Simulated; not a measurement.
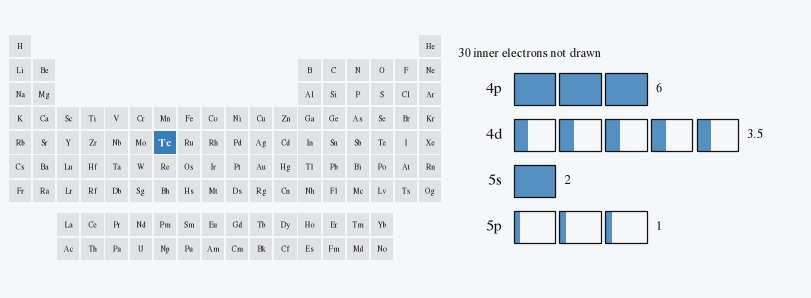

**Figure 1.** Left, the place of technetium in the periodic table; right, the outer shells as the input fills them: a box for each of the 2l + 1 orbitals, shaded by the share of the shell that is filled, with the electron count at the right.

Atomic calculation, with input and output: Tc (charge +0.5)

Tc with charge +0.5 in the configuration [Kr] 4d3.5 5s2 5p1. Computed at this level: scalar-relativistic Kohn-Sham, SCAN, spin-unpolarised, spherical densities, finite nucleus (the in-house radial solver).

Input:
```
Z 43
configuration [Kr] 4d3.5 5s2 5p1
relativity scalar-relativistic
functional scan,scan
spin unpolarised
nucleus finite rms 4.4112 fm
c 137.035999084
```

Energies in input and log are in hartree, lengths in bohr (the nuclear radius in fm).

Log:
```
1s      1   2.0000        -768.95924919
2s      1   2.0000        -110.58841279
2p      1   6.0000         -98.90159840
3s      1   2.0000         -19.82483338
3p      1   6.0000         -15.94988719
3d      1  10.0000          -9.71343223
4s      1   2.0000          -3.17346309
4p      1   6.0000          -2.09883394
4d      1   3.5000          -0.57592636
5s      1   2.0000          -0.39386514
5p      1   1.0000          -0.20592454
Etot -4285.967581369448
Ekin 4425.718074867891
Encl -10312.02573084359
Eh 1728.8867557077554
Exc -128.54668110150487
err 1.7366847009354435e-06
it 21
```

Slater integrals of the outer shells (hartree):

```
 integral   value
F0(5p,5p)  0.2463
F2(5p,5p)  0.1318
F0(5p,5s)  0.2709
G1(5p,5s)  0.1732
F0(5p,4d)  0.3072
F2(5p,4d)  0.0898
G1(5p,4d)  0.0400
G3(5p,4d)  0.0325
F0(5p,4p)  0.3164
F2(5p,4p)  0.0653
G0(5p,4p)  0.0127
G2(5p,4p)  0.0162
F0(5s,5s)  0.3074
F0(5s,4d)  0.3706
G2(5s,4d)  0.0693
F0(5s,4p)  0.3865
G1(5s,4p)  0.0262
F0(4d,4d)  0.5785
F2(4d,4d)  0.2880
F4(4d,4d)  0.1877
```

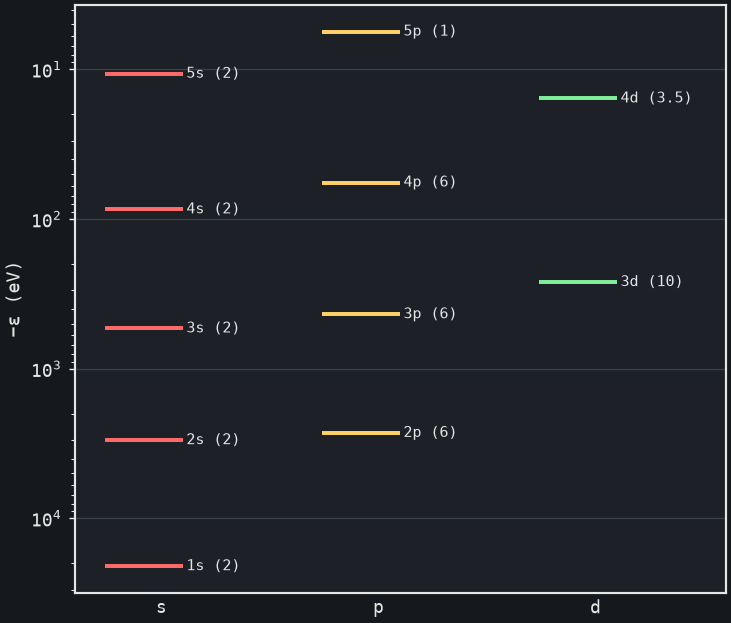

**Figure 2.** All occupied levels, on a logarithmic scale of binding energy, are drawn (occupations in brackets). The highest occupied level is 5p at −5.60 eV. The highest 6 occupied levels, from the top down, are 5p (−5.60 eV), 5s (−10.7 eV), 4d (−15.7 eV), 4p (−57.1 eV), 4s (−86.4 eV), 3d (−264.3 eV). The open 4d shell lies under a filled one.

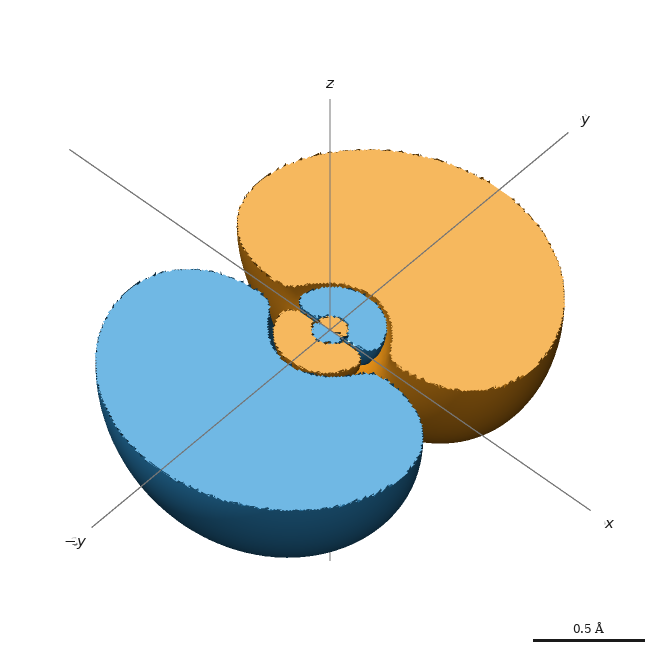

**Figure 3.** One occupied orbital is shown. The surface of constant |ψ| that holds about 95 % of the electron is drawn, orange where ψ is positive and blue where it is negative, with the half in front of the xy plane cut away and the cut face painted. The radial function comes from the spherical calculation and is multiplied by a real spherical harmonic; the overall sign is chosen so that the largest lobe of P(r) is positive; at the scalar-relativistic level it is the large component. It is 4p(y). It has the nodal plane xz and 2 radial nodes, at r = 0.155 and 0.505 bohr. The outermost maximum of P² lies at 1.02 bohr, ⟨r⟩ = 1.16 bohr, 90 % of the charge lies within 1.71 bohr, and the eigenvalue is −57.1 eV, with 6 electrons in the shell.

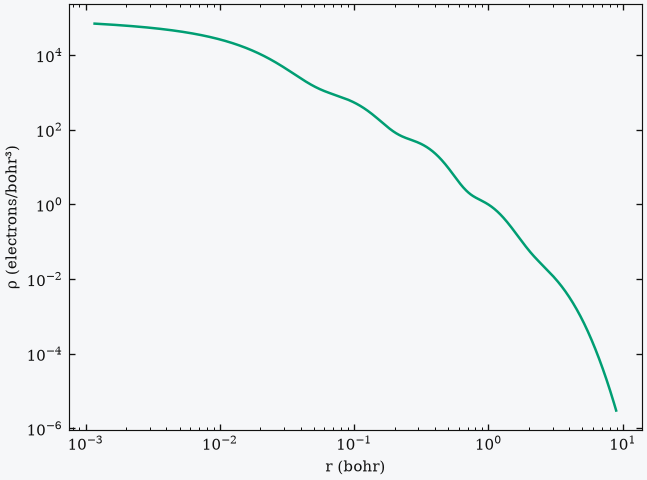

**Figure 4.** The electron density ρ(r) on a logarithmic scale. The density falls from 70000 electrons/bohr³ at the inner end (r = 0.0012 bohr) to 0.001 at r = 4.85 bohr, a common measure of the size of an atom or ion. The steps in the slope mark the shells; the radial density has its minima at 0.048, 0.21 and 0.80 bohr.

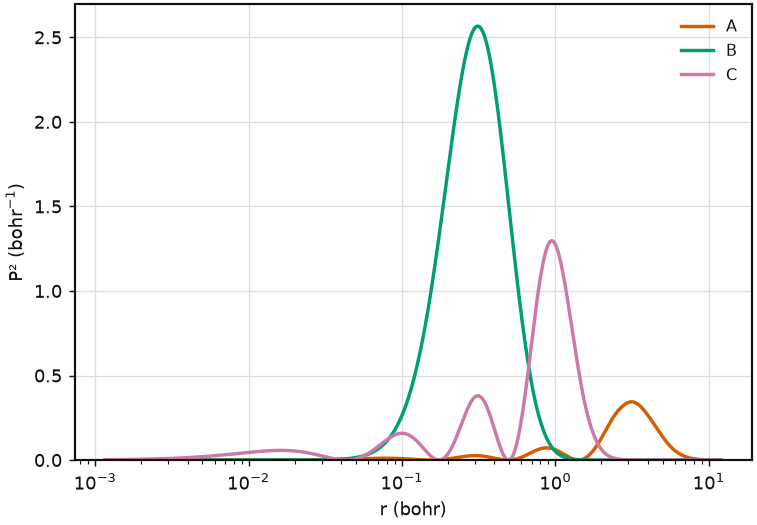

**Figure 5.** The radial probability densities P² of 5p, 3d and 4s. A is 5p; B is 3d; C is 4s. 3d: outer maximum at 0.312 bohr, ⟨r⟩ = 0.399 bohr, 0 nodes, eigenvalue −264.3 eV; 4s: outer maximum at 0.949 bohr, ⟨r⟩ = 1.05 bohr, 3 nodes, eigenvalue −86.4 eV; 5p: outer maximum at 3.16 bohr, ⟨r⟩ = 3.66 bohr, 3 nodes, eigenvalue −5.60 eV.

Results in brief:

```
                       quantity                      value
                        outcome                  converged
                   total energy         −4285.9676 hartree
                 kinetic energy          4425.7181 hartree
        electron–nucleus energy        −10312.0257 hartree
                 Hartree energy          1728.8868 hartree
    exchange–correlation energy        −128.546681 hartree
radius at density 0.001 e/bohr³                  4.85 bohr
                 SCF iterations                         21
                       hardware  1 CPU thread, shared host
```

The run behind this took 0.17 s on one thread (processor not recorded).
